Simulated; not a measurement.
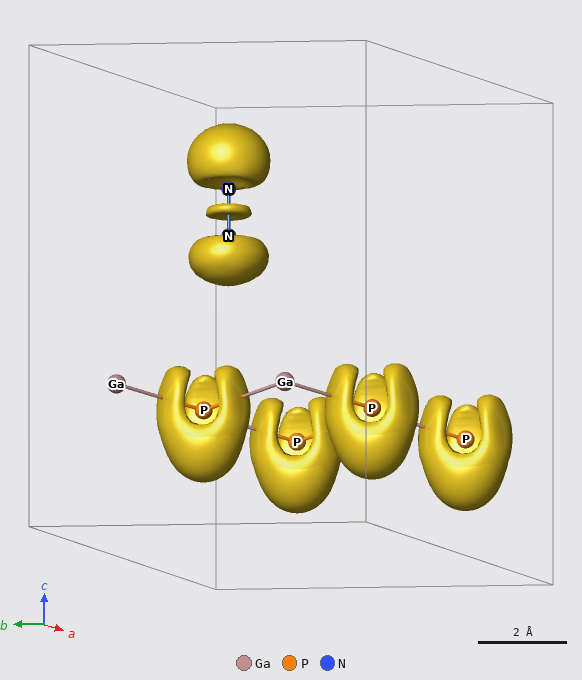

Figure. Ga$_{2}$P$_{2}$N (slab). Isosurface of the electron localisation function at 0.8 (yellow), seen at an oblique angle. Only the valence region is drawn (cores and ρ < 0.01 e/Å³ removed). Sticks mark near contacts.

A point of a scan over the structure, not its minimum; PAW files of the earlier set (soft_1).

Level of theory: DFT PBE+D3(BJ), scalar-relativistic, plane waves, PAW.

In a PAW calculation such maps are meaningful between the atoms, not at the nuclei.

Input file:

```
crystal:
  lattice:
    - [7.7624158695, 0.0, 0.0]
    - [-3.8812079347, 6.7224493377, 0.0]
    - [0.0, 0.0, 16.9968054313]
  atoms:
    - { symbol: Ga, position: [0.1666666667, 0.3333333333, 0.2586842245] }
    - { symbol: Ga, position: [0.1666666667, 0.8333333333, 0.2586842245] }
    - { symbol: Ga, position: [0.6666666667, 0.3333333333, 0.2586842245] }
    - { symbol: Ga, position: [0.6666666667, 0.8333333333, 0.2586842245] }
    - { symbol: P, position: [0.3333333333, 0.1666666667, 0.2353383414] }
    - { symbol: P, position: [0.3333333333, 0.6666666667, 0.2353383414] }
    - { symbol: P, position: [0.8333333333, 0.1666666667, 0.2353383414] }
    - { symbol: P, position: [0.8333333333, 0.6666666667, 0.2353383414] }
    - { symbol: "N", position: [0.1666666667, 0.5, 0.4057706879] }
    - { symbol: "N", position: [0.1666666667, 0.5, 0.4704887318] }
basis:
  ecutwfc: 420
kpoints:
  mp_grid: { grid: [6, 6, 1] }
hamiltonian:
  xc: pbe
  pseudopotentials: { kind: paw, paw: { folder: soft_1 } }
  dispersion: d3bj
scf:
  occupations: { method: gaussian, width: 0.05 }
output:
  forces: true
  eigenvalues: true
  write_density: true
  write_potential: true
  elf: true
  volumetric_format: npy
relax:
  adjacent_minimum: "off"
  f_tol: 0.025
  max_steps: 16
  constraints: [{ sites: [0, 1, 2, 3, 4, 5, 6, 7] }, { sites: [8, 9], fix: xy }]
efield:
  axis: 3
  dipole_correction: true
  ramp_width: 0.04
```

Command:

```sh
dft run input.yaml --threads 1 --pin off --max-ram 3072MiB --backend cpu --events-out ev --progress --plain --runs-dir out
```

The fields are those of the run's last geometry, not of the input's.

### Where are the electrons localised?

At this value the surface marks out one region between bonded N–N atoms (shared pairs), two lobes on N, pointing away from the bonds (lone pairs) and four regions wrapped around P (the valence shell of each), counted in one cell of 10 atoms. Counts are for one cell; the picture repeats the cell along the surface. Along the contacts the grid gives the following. N–N (1.10 Å): the ELF peaks at about 0.85 between the atoms (inside overlapping PAW spheres, so only a guide); a multiple bond. Ga–P (2.28 Å): the ELF peaks at about 0.90 in the valence shell of P, 0.8 Å from its nucleus, and is about 0.75 at the midpoint.

Timing: the PBE+D3(BJ) relaxation behind this (10 atoms in its input) took 9.4 min of wall time on one thread of Arm Neoverse V2, with a peak memory of 1.2 GiB. The host was shared, so the time is rough. The program was a development build.
